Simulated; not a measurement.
Si$_{16}$B: nudged elastic band (part 1 of 3)

- system: Si$_{16}$B (defect cell, 17 atoms in the cell)
- method: DFT PBE-D3(BJ), scalar-relativistic, plane waves, PAW, PAW set soft_1, spin-polarised

The run did not end well. It belongs to a series of runs on one base structure; here: band between the two ends. Figures and captions count atoms from 1; the log counts them from 0 in places.

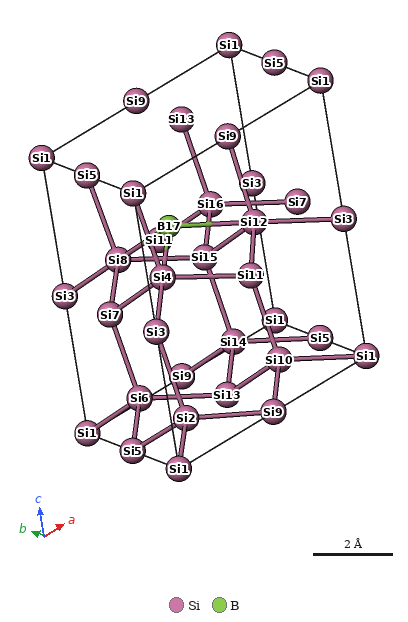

**Figure 1.** The input geometry (ball-and-stick view of the cell of the calculation, seen slightly off an axis; atoms are numbered from 1 in the order of the input).

## Outcome

| quantity | value |
| --- | --- |
| outcome | not converged |
| barrier, forward (band not converged) | −0.034 eV |
| barrier, backward | −0.034 eV |
| hardware | 2 threads of Arm Neoverse V2, 24 GiB of memory available, shared host |
| wall time | 6.9 min (CPU time 12 min) |
| peak memory | 1.5 GiB |

## What went wrong

The run did not converge: “NEB band stopped at iteration 17: every band force meets `neb.f_tol`, and the climbing image lies 0.03 eV below image 0, an end point whose force meets `neb.f_tol`, so the climbing image is not the path's top. Start a new band with more images (`neb.images`), from another end point if image 0 is no minimum, or under a lower `neb.f_tol` if many atoms move together …” Its last values are not results. The program warns: spin is on but no starting moments are given.

## Input
```yaml
crystal:
  lattice:
    - [0.0, 5.43, 5.43]
    - [5.43, 0.0, 5.43]
    - [5.43, 5.43, 0.0]
  atoms:
    - { symbol: Si, position: [-0.00243482, -0.00241966, 0.0023171] }
    - { symbol: Si, position: [0.12804516, 0.12804296, 0.11595532] }
    - { symbol: Si, position: [-0.00061372, -0.00067316, 0.4993064] }
    - { symbol: Si, position: [0.12725168, 0.12725698, 0.62725881] }
    - { symbol: Si, position: [-0.00217587, 0.50251087, 0.00250942] }
    - { symbol: Si, position: [0.12441171, 0.62530805, 0.12531107] }
    - { symbol: Si, position: [-0.00243626, 0.50231662, 0.49758417] }
    - { symbol: Si, position: [0.12804052, 0.61597223, 0.62803771] }
    - { symbol: Si, position: [0.50251466, -0.0021698, 0.00250909] }
    - { symbol: Si, position: [0.62529431, 0.12444001, 0.12530631] }
    - { symbol: Si, position: [0.50231504, -0.00242509, 0.49758017] }
    - { symbol: Si, position: [0.61602124, 0.1280252, 0.62802458] }
    - { symbol: Si, position: [0.50025198, 0.50027896, 0.00028825] }
    - { symbol: Si, position: [0.62557386, 0.62557817, 0.12557962] }
    - { symbol: Si, position: [0.5025145, 0.50251037, 0.49783231] }
    - { symbol: Si, position: [0.6252926, 0.62530158, 0.62444981] }
    - { symbol: B, position: [0.2481732, 0.2479728, 0.74790338] }
magnetization:
  spin_polarized: true
basis:
  ecutwfc: 420.0
kpoints:
  mp_grid: { grid: [2, 2, 2] }
hamiltonian:
  xc: pbe
  dispersion: d3bj
  pseudopotentials: { kind: paw, paw: { folder: soft_1 } }
scf:
  occupations: { method: gaussian, width: 0.02 }
  lower_state_search: "off"
neb:
  images: 5
  f_tol: 0.05
  initial_path: idpp
  max_iterations: 41
  final_atoms:
    - { symbol: Si, position: [8.722e-05, 0.00020018, -0.00040858] }
    - { symbol: Si, position: [0.12558115, 0.12589635, 0.12424596] }
    - { symbol: Si, position: [9.597e-05, 0.00021053, 0.5000899] }
    - { symbol: Si, position: [0.12276575, 0.12269464, 0.6272631] }
    - { symbol: Si, position: [-0.00051464, 0.50183677, -0.00066239] }
    - { symbol: Si, position: [0.12235112, 0.62803052, 0.1225455] }
    - { symbol: Si, position: [0.00741705, 0.49779085, 0.49739554] }
    - { symbol: Si, position: [0.12235063, 0.62803866, 0.62706666] }
    - { symbol: Si, position: [0.50149812, -0.00033031, -0.0005859] }
    - { symbol: Si, position: [0.62789024, 0.12235181, 0.1226152] }
    - { symbol: Si, position: [0.49800568, 0.00670809, 0.49764148] }
    - { symbol: Si, position: [0.62789658, 0.12235292, 0.62713506] }
    - { symbol: Si, position: [0.4966303, 0.49666331, 0.00991965] }
    - { symbol: Si, position: [0.62732116, 0.62752413, 0.12257795] }
    - { symbol: Si, position: [0.49664516, 0.49668041, 0.49680061] }
    - { symbol: Si, position: [0.62370775, 0.62289133, 0.62673011] }
    - { symbol: B, position: [0.37074756, 0.36851109, 0.38047998] }
  order_check: true
```

Launch command:
```bash
dft run input.yaml --threads 2 --pin off --max-ram 5120MiB --backend cpu --events-out ev --progress --plain --runs-dir out
```

## The program's output
```
Warning: neb: disabling space-group detection — the band's intermediate images generally break the endpoint symmetry, so no spatial operation reduces the k-mesh or symmetrises the density, except that a semilocal band can use its path's symmetry ahead of convergence; time reversal is kept, so that k and −k are solved as one point where they differ and the mesh holds both, and exact exchange and, on two spinor components, a DFT+U term hold to it where the run has them: on two components no moment then forms, and a state that bears one, which a typed moment (crystal.atoms[].spin; refused beside efield: under a hybrid functional) reaches, can lie lower, under hf by electronvolts; crystal.symmetry.detect: false (a key that needs symmetry detection or time reversal refuses this as the deck is read) with time_reversal: false beside it drops time reversal too
Engine: dft, aarch64-unknown-linux-gnu
Pseudopotentials: kind: paw
Pseudopotential: Si, paw, valence charge 4, recommended cutoff 420 eV (normal), [file]
Pseudopotential: B, paw, valence charge 3, recommended cutoff 420 eV (normal), [file]
Functional definition: PBE
  parameter kappa = 0.804
  parameter beta = 0.06672455060314922
  exchange = pbe_x(kappa = kappa, mu = beta*pi^2/3)
  correlation = pbe_c(beta = beta)
parallel-image band execution: 2 concurrent image workers
NEB image 0
Crystal: 17 atoms, lattice volume = 320.206 Å³
Basis set: ecut = 420 eV, 6231 PW (Γ), exchange–correlation on 108×108×108 points (8 copies of the dense FFT grid, shifted against one another)
Bands: 51, of which v1, the nominal top of the filled ones, is band 34 counted from 1 (33 counted from 0)
Symmetry: 1 space group operations
k-points: 8
Non-local potential: Si, projectors of the file, l = 0: 2, l = 1: 2, l = 2: 1
Non-local potential: B, projectors of the file, l = 0: 2, l = 1: 2, l = 2: 1
PAW form: soft (Blöchl's): semilocal exchange-correlation on the pseudo side does not see the compensation charge
PAW one-centre angular grid: Si, 110 points (default); XC on 64 Gauss nodes
PAW one-centre angular grid: B, 110 points (default); XC on 64 Gauss nodes
Initial density: superposition of atomic densities (chi_scale 0.1, normalization cell, long waves kept (reshape's long-wave potential 0.02 eV rms))
Initial wavefunctions: pseudopotential atomic-orbital guess
Functional: x = pbe(κ = 0.804, μ = 0.2195149727645171), c = pbe(β = 0.06672455060314922)
SCF iter   1: F=—  HF=-10330.911302 eV  |F-HF|=—  |Δ(HF+E_count)|=         —  Δρ=2.28e-2 (↑2.28e-2 ↓2.28e-2)  dr2=6.73e0  dr2_m=0.00e0  M=0.000 μB ∫|m|=0.000 μB  β_m=0.30  ethr=3.10e-3  ⟨swp⟩=9.2  Hψ=2318  notcnv=0  defer=11
preconditioner: auto → Resta (q_TF=auto, 2.102 Å⁻¹)  ε∞=5.4  [insulator: Δε(μ)=0.483 eV  Ē_g=8.077 eV  σ=0.020 eV  W_gap=1.00  n_scr=58 (ndim 8)  ℏωp=17.0 eV  f_vac=0.000  D(μ)=0.00/eV (n_scr^D=0)  ε∞_Penn≈5.4]
spin=Collinear: Resta preconditioning applied to the charge; magnetization (m = ρ↑ − ρ↓) channel mixes plain (no charge-response kernel on spin).
SCF iter   2: F=—  HF=-10330.180926 eV  |F-HF|=—  |Δ(HF+E_count)|=   7.30e-1  Δρ=1.71e-2 (↑1.71e-2 ↓1.71e-2)  dr2=3.70e0  dr2_m=0.00e0  M=0.000 μB ∫|m|=0.000 μB  β_m=0.65  ethr=3.10e-3  ⟨swp⟩=1.0  Hψ=472  notcnv=0  defer=16
SCF iter   3: F=—  HF=-10329.327738 eV  |F-HF|=—  |Δ(HF+E_count)|=   8.53e-1  Δρ=1.62e-3 (↑1.62e-3 ↓1.62e-3)  dr2=6.28e-2  dr2_m=0.00e0  M=0.000 μB ∫|m|=0.000 μB  β_m=0.65  ethr=3.10e-3  ⟨swp⟩=2.6  Hψ=603  notcnv=0  defer=16
SCF iter   4: F=—  HF=-10329.338125 eV  |F-HF|=—  |Δ(HF+E_count)|=   1.04e-2  Δρ=8.73e-4 (↑8.73e-4 ↓8.73e-4)  dr2=1.03e-2  dr2_m=0.00e0  M=0.000 μB ∫|m|=0.000 μB  β_m=0.83  ethr=9.38e-5  ⟨swp⟩=2.9  Hψ=588  notcnv=0  defer=84
SCF iter   5: F=—  HF=-10329.350255 eV  |F-HF|=—  |Δ(HF+E_count)|=   1.21e-2  Δρ=1.47e-4 (↑1.47e-4 ↓1.47e-4)  dr2=7.20e-4  dr2_m=0.00e0  M=0.000 μB ∫|m|=0.000 μB  β_m=0.86  ethr=1.54e-5  ⟨swp⟩=2.0  Hψ=645  notcnv=0  defer=84
SCF iter   6: F=—  HF=-10329.350739 eV  |F-HF|=—  |Δ(HF+E_count)|=   4.84e-4  Δρ=3.21e-5 (↑3.21e-5 ↓3.21e-5)  dr2=1.89e-5  dr2_m=0.00e0  M=0.000 μB ∫|m|=0.000 μB  β_m=0.93  ethr=1.07e-6  ⟨swp⟩=2.0  Hψ=585  notcnv=0  defer=84
SCF iter   7: F=—  HF=-10329.350695 eV  |F-HF|=—  |Δ(HF+E_count)|=   4.43e-5  Δρ=7.87e-6 (↑7.87e-6 ↓7.87e-6)  dr2=1.22e-6  dr2_m=0.00e0  M=0.000 μB ∫|m|=0.000 μB  β_m=0.91  ethr=2.81e-8  ⟨swp⟩=2.0  Hψ=676  notcnv=0  defer=84
SCF iter   8: F=-10329.350696 eV  HF=-10329.350696 eV  |F-HF|=7.40e-8  |Δ(HF+E_count)|=   1.34e-6  Δρ=1.89e-6 (↑1.89e-6 ↓1.89e-6)  dr2=7.72e-8  dr2_m=0.00e0  M=0.000 μB ∫|m|=0.000 μB  ethr=1.49e-10  ⟨swp⟩=4.9  Hψ=1280  notcnv=0
SCF 1 converged in 8 iterations: F = -10329.350696 eV  dr2 = 7.72e-8
  greatest PAW one-centre occupation: 0.644 electrons in one spin orbital (limit 2), on the Si atom at site 2 (counted from 0), in its partial waves of l = 0
NSCF: frozen V_eff on 8 k-points
NEB image 6
SCF iter   1: F=—  HF=-10330.913096 eV  |F-HF|=—  |Δ(HF+E_count)|=         —  Δρ=2.28e-2 (↑2.28e-2 ↓2.28e-2)  dr2=6.73e0  dr2_m=0.00e0  M=0.000 μB ∫|m|=0.000 μB  β_m=0.30  ethr=3.10e-3  ⟨swp⟩=9.4  Hψ=2352  notcnv=0  defer=9
preconditioner: auto → Resta (q_TF=auto, 2.102 Å⁻¹)  ε∞=5.4  [insulator: Δε(μ)=0.443 eV  Ē_g=8.075 eV  σ=0.020 eV  W_gap=1.00  n_scr=58 (ndim 8)  ℏωp=17.0 eV  f_vac=0.000  D(μ)=0.00/eV (n_scr^D=0)  ε∞_Penn≈5.4]
spin=Collinear: Resta preconditioning applied to the charge; magnetization (m = ρ↑ − ρ↓) channel mixes plain (no charge-response kernel on spin).
SCF iter   2: F=—  HF=-10330.181339 eV  |F-HF|=—  |Δ(HF+E_count)|=   7.32e-1  Δρ=1.71e-2 (↑1.71e-2 ↓1.71e-2)  dr2=3.70e0  dr2_m=0.00e0  M=0.000 μB ∫|m|=0.000 μB  β_m=0.65  ethr=3.10e-3  ⟨swp⟩=1.0  Hψ=472  notcnv=0  defer=12
SCF iter   3: F=—  HF=-10329.327759 eV  |F-HF|=—  |Δ(HF+E_count)|=   8.54e-1  Δρ=1.62e-3 (↑1.62e-3 ↓1.62e-3)  dr2=6.32e-2  dr2_m=0.00e0  M=0.000 μB ∫|m|=0.000 μB  β_m=0.65  ethr=3.10e-3  ⟨swp⟩=2.6  Hψ=603  notcnv=0  defer=12
SCF iter   4: F=—  HF=-10329.338025 eV  |F-HF|=—  |Δ(HF+E_count)|=   1.03e-2  Δρ=8.72e-4 (↑8.72e-4 ↓8.72e-4)  dr2=1.03e-2  dr2_m=0.00e0  M=0.000 μB ∫|m|=0.000 μB  β_m=0.83  ethr=9.43e-5  ⟨swp⟩=2.9  Hψ=588  notcnv=0  defer=84
SCF iter   5: F=—  HF=-10329.350143 eV  |F-HF|=—  |Δ(HF+E_count)|=   1.21e-2  Δρ=1.47e-4 (↑1.47e-4 ↓1.47e-4)  dr2=7.19e-4  dr2_m=0.00e0  M=0.000 μB ∫|m|=0.000 μB  β_m=0.86  ethr=1.54e-5  ⟨swp⟩=2.0  Hψ=645  notcnv=0  defer=84
SCF iter   6: F=—  HF=-10329.350622 eV  |F-HF|=—  |Δ(HF+E_count)|=   4.79e-4  Δρ=3.22e-5 (↑3.22e-5 ↓3.22e-5)  dr2=1.85e-5  dr2_m=0.00e0  M=0.000 μB ∫|m|=0.000 μB  β_m=0.92  ethr=1.07e-6  ⟨swp⟩=2.0  Hψ=585  notcnv=0  defer=84
SCF iter   7: F=—  HF=-10329.350608 eV  |F-HF|=—  |Δ(HF+E_count)|=   1.38e-5  Δρ=7.89e-6 (↑7.89e-6 ↓7.89e-6)  dr2=1.21e-6  dr2_m=0.00e0  M=0.000 μB ∫|m|=0.000 μB  β_m=0.91  ethr=2.76e-8  ⟨swp⟩=2.0  Hψ=676  notcnv=0  defer=84
SCF iter   8: F=-10329.350610 eV  HF=-10329.350609 eV  |F-HF|=7.53e-8  |Δ(HF+E_count)|=   1.35e-6  Δρ=1.89e-6 (↑1.89e-6 ↓1.89e-6)  dr2=7.52e-8  dr2_m=0.00e0  M=0.000 μB ∫|m|=0.000 μB  ethr=1.49e-10  ⟨swp⟩=4.9  Hψ=1280  notcnv=0
SCF 2 converged in 8 iterations: F = -10329.350610 eV  dr2 = 7.52e-8
  greatest PAW one-centre occupation: 0.644 electrons in one spin orbital (limit 2), on the Si atom at site 15 (counted from 0), in its partial waves of l = 0
NSCF: frozen V_eff on 8 k-points
NEB end point (image 0): max|allowed force component| = 2.213e-2 eV/Å (the criterion of neb.relax_end_points is 1.000e-2)
NEB end point (image 6): max|allowed force component| = 2.432e-2 eV/Å (the criterion of neb.relax_end_points is 1.000e-2)
NEB image 1
SCF iter   1: F=—  HF=-10330.868183 eV  |F-HF|=—  |Δ(HF+E_count)|=         —  Δρ=2.30e-2 (↑2.30e-2 ↓2.30e-2)  dr2=6.58e0  dr2_m=0.00e0  M=0.000 μB ∫|m|=0.000 μB  β_m=0.30  ethr=3.10e-3  ⟨swp⟩=9.4  Hψ=2359  notcnv=0  defer=24
preconditioner: auto → Resta (q_TF=auto, 2.102 Å⁻¹)  ε∞=5.4  [insulator: Δε(μ)=0.205 eV  Ē_g=8.071 eV  σ=0.020 eV  W_gap=1.00  n_scr=58 (ndim 8)  ℏωp=17.0 eV  f_vac=0.000  D(μ)=0.00/eV (n_scr^D=0)  ε∞_Penn≈5.4]
spin=Collinear: Resta preconditioning applied to the charge; magnetization (m = ρ↑ − ρ↓) channel mixes plain (no charge-response kernel on spin).
SCF iter   2: F=—  HF=-10330.158175 eV  |F-HF|=—  |Δ(HF+E_count)|=   7.10e-1  Δρ=1.72e-2 (↑1.72e-2 ↓1.72e-2)  dr2=3.67e0  dr2_m=0.00e0  M=0.000 μB ∫|m|=0.000 μB  β_m=0.65  ethr=3.10e-3  ⟨swp⟩=1.0  Hψ=472  notcnv=0  defer=35
[...]
  greatest PAW one-centre occupation: 0.643 electrons in one spin orbital (limit 2), on the Si atom at site 2 (counted from 0), in its partial waves of l = 0
NEB image 2
preconditioner: auto → Resta (q_TF=auto, 2.102 Å⁻¹)  ε∞=5.4  [insulator: Δε(μ)=0.025 eV  Ē_g=8.082 eV  σ=0.020 eV  W_gap=0.62  n_scr=58 (ndim 8)  ℏωp=17.0 eV  f_vac=0.000  D(μ)=10.36/eV (n_scr^D=64)  ε∞_Penn≈5.4]
spin=Collinear: Resta preconditioning applied to the charge; magnetization (m = ρ↑ − ρ↓) channel mixes plain (no charge-response kernel on spin).
  greatest PAW one-centre occupation: 0.637 electrons in one spin orbital (limit 2), on the Si atom at site 2 (counted from 0), in its partial waves of l = 0
NEB image 3
preconditioner: auto → Kerker (q_TF=auto, 2.102 Å⁻¹)  [metal: Δε(μ)=0.013 eV  Ē_g=8.094 eV  σ=0.020 eV  W_gap=0.36  n_scr=58 (ndim 8)  ℏωp=17.0 eV  f_vac=0.000  D(μ)=24.75/eV (n_scr^D=282)]
spin=Collinear: Kerker preconditioning applied to the charge; magnetization (m = ρ↑ − ρ↓) channel mixes plain (no charge-response kernel on spin).
  greatest PAW one-centre occupation: 0.630 electrons in one spin orbital (limit 2), on the Si atom at site 15 (counted from 0), in its partial waves of l = 0
NEB image 4
preconditioner: auto → Resta (q_TF=auto, 2.102 Å⁻¹)  ε∞=5.4  [insulator: Δε(μ)=0.022 eV  Ē_g=8.086 eV  σ=0.020 eV  W_gap=0.56  n_scr=58 (ndim 8)  ℏωp=17.0 eV  f_vac=0.000  D(μ)=11.31/eV (n_scr^D=88)  ε∞_Penn≈5.4]
spin=Collinear: Resta preconditioning applied to the charge; magnetization (m = ρ↑ − ρ↓) channel mixes plain (no charge-response kernel on spin).
preconditioner: auto → Kerker (q_TF=auto, 2.102 Å⁻¹)  [metal: Δε(μ)=0.010 eV  Ē_g=8.053 eV  σ=0.020 eV  W_gap=0.28  n_scr=58 (ndim 8)  ℏωp=17.0 eV  f_vac=0.000  D(μ)=16.21/eV (n_scr^D=168)]
spin=Collinear: Kerker preconditioning applied to the charge; magnetization (m = ρ↑ − ρ↓) channel mixes plain (no charge-response kernel on spin).
  greatest PAW one-centre occupation: 0.637 electrons in one spin orbital (limit 2), on the Si atom at site 15 (counted from 0), in its partial waves of l = 0
NEB image 5
preconditioner: auto → Resta (q_TF=auto, 2.102 Å⁻¹)  ε∞=5.4  [insulator: Δε(μ)=0.223 eV  Ē_g=8.074 eV  σ=0.020 eV  W_gap=1.00  n_scr=58 (ndim 8)  ℏωp=17.0 eV  f_vac=0.000  D(μ)=0.00/eV (n_scr^D=0)  ε∞_Penn≈5.4]
spin=Collinear: Resta preconditioning applied to the charge; magnetization (m = ρ↑ − ρ↓) channel mixes plain (no charge-response kernel on spin).
  greatest PAW one-centre occupation: 0.643 electrons in one spin orbital (limit 2), on the Si atom at site 15 (counted from 0), in its partial waves of l = 0
NEB iter   1: max|band force component| = 1.018e0 eV/Å  barrier→ = 0.2651 eV  barrier← = 0.2650 eV  Δτ_max = 0.0530 Å  (60 SCF iters)
  M     (μB):  +0.0000  +0.0000  +0.0000  +0.0000  +0.0000  +0.0000  +0.0000
  M_abs (μB):   0.0000   0.0000   0.0000   0.0000   0.0000   0.0000   0.0000
NEB image 1
Initial density: handed on by an earlier stage of this run
Initial wavefunctions: those handed on with the density
preconditioner: auto → Resta (q_TF=auto, 2.102 Å⁻¹)  ε∞=5.6  [insulator: Δε(μ)=0.221 eV  Ē_g=7.955 eV  σ=0.020 eV  W_gap=1.00  n_scr=58 (ndim 8)  ℏωp=17.0 eV  f_vac=0.000  D(μ)=0.00/eV (n_scr^D=0)  ε∞_Penn≈5.6]
spin=Collinear: Resta preconditioning applied to the charge; magnetization (m = ρ↑ − ρ↓) channel mixes plain (no charge-response kernel on spin).
NEB image 2
preconditioner: auto → Kerker (q_TF=auto, 2.102 Å⁻¹)  [metal: Δε(μ)=0.009 eV  Ē_g=7.967 eV  σ=0.020 eV  W_gap=0.25  n_scr=58 (ndim 8)  ℏωp=17.0 eV  f_vac=0.000  D(μ)=24.89/eV (n_scr^D=282)]
spin=Collinear: Kerker preconditioning applied to the charge; magnetization (m = ρ↑ − ρ↓) channel mixes plain (no charge-response kernel on spin).
NEB image 3
preconditioner: auto → Kerker (q_TF=auto, 2.102 Å⁻¹)  [metal: Δε(μ)=0.012 eV  Ē_g=7.981 eV  σ=0.020 eV  W_gap=0.32  n_scr=58 (ndim 8)  ℏωp=17.0 eV  f_vac=0.000  D(μ)=23.97/eV (n_scr^D=282)]
spin=Collinear: Kerker preconditioning applied to the charge; magnetization (m = ρ↑ − ρ↓) channel mixes plain (no charge-response kernel on spin).
  greatest PAW one-centre occupation: 0.629 electrons in one spin orbital (limit 2), on the Si atom at site 15 (counted from 0), in its partial waves of l = 0
NEB image 4
preconditioner: auto → Kerker (q_TF=auto, 2.102 Å⁻¹)  [metal: Δε(μ)=0.015 eV  Ē_g=7.970 eV  σ=0.020 eV  W_gap=0.38  n_scr=58 (ndim 8)  ℏωp=17.0 eV  f_vac=0.000  D(μ)=27.93/eV (n_scr^D=330)]
spin=Collinear: Kerker preconditioning applied to the charge; magnetization (m = ρ↑ − ρ↓) channel mixes plain (no charge-response kernel on spin).
preconditioner: auto → Resta (q_TF=auto, 2.102 Å⁻¹)  ε∞=5.5  [insulator: Δε(μ)=0.024 eV  Ē_g=7.970 eV  σ=0.020 eV  W_gap=0.53  n_scr=58 (ndim 8)  ℏωp=17.0 eV  f_vac=0.000  D(μ)=24.99/eV (n_scr^D=282)  ε∞_Penn≈5.5]
spin=Collinear: Resta preconditioning applied to the charge; magnetization (m = ρ↑ − ρ↓) channel mixes plain (no charge-response kernel on spin).
  greatest PAW one-centre occupation: 0.636 electrons in one spin orbital (limit 2), on the Si atom at site 15 (counted from 0), in its partial waves of l = 0
NEB image 5
preconditioner: auto → Resta (q_TF=auto, 2.102 Å⁻¹)  ε∞=5.6  [insulator: Δε(μ)=0.239 eV  Ē_g=7.956 eV  σ=0.020 eV  W_gap=1.00  n_scr=58 (ndim 8)  ℏωp=17.0 eV  f_vac=0.000  D(μ)=0.00/eV (n_scr^D=0)  ε∞_Penn≈5.6]
spin=Collinear: Resta preconditioning applied to the charge; magnetization (m = ρ↑ − ρ↓) channel mixes plain (no charge-response kernel on spin).
NEB iter   2: max|band force component| = 4.471e-1 eV/Å  barrier→ = 0.0396 eV  barrier← = 0.0395 eV  CI = image 4  Δτ_max = 0.0523 Å  (34 SCF iters)
[... from here on the SCF iterations and repeated set-up lines of each step are left out, up to the last step ...]
NEB image 1
NEB image 2
NEB image 3
NEB image 4
NEB image 5
NEB iter   3: max|band force component| = 1.800e-1 eV/Å  barrier→ = 0.0014 eV  barrier← = 0.0013 eV  CI = image 4  Δτ_max = 0.0152 Å  (34 SCF iters)
NEB image 1
NEB image 2
NEB image 3
NEB image 4
NEB image 5
NEB iter   4: max|band force component| = 5.963e-2 eV/Å  barrier→ = -0.0033 eV  barrier← = -0.0034 eV  CI = image 4  Δτ_max = 0.0360 Å  (29 SCF iters)
NEB image 1
NEB image 2
NEB image 3
NEB image 4
NEB image 5
NEB iter   5: max|band force component| = 4.033e-2 eV/Å  barrier→ = -0.0061 eV  barrier← = -0.0062 eV  CI = image 4  Δτ_max = 0.0284 Å  (29 SCF iters)
NEB image 4
NEB iter   6: max|band force component| = 1.149e-1 eV/Å  barrier→ = -0.0065 eV  barrier← = -0.0066 eV  CI = image 2  Δτ_max = 0.0142 Å  (7 SCF iters)
NEB image 1
NEB image 2
NEB image 3
NEB image 4
NEB image 5
NEB iter   7: max|band force component| = 8.790e-2 eV/Å  barrier→ = -0.0065 eV  barrier← = -0.0065 eV  CI = image 2  Δτ_max = 0.0142 Å  (27 SCF iters)
NEB image 1
NEB image 2
NEB image 3
NEB image 4
NEB image 5
NEB iter   8: max|band force component| = 5.258e-2 eV/Å  barrier→ = -0.0072 eV  barrier← = -0.0073 eV  CI = image 2  Δτ_max = 0.0285 Å  (26 SCF iters)
NEB image 1
NEB image 2
NEB image 3
NEB image 4
NEB image 5
```
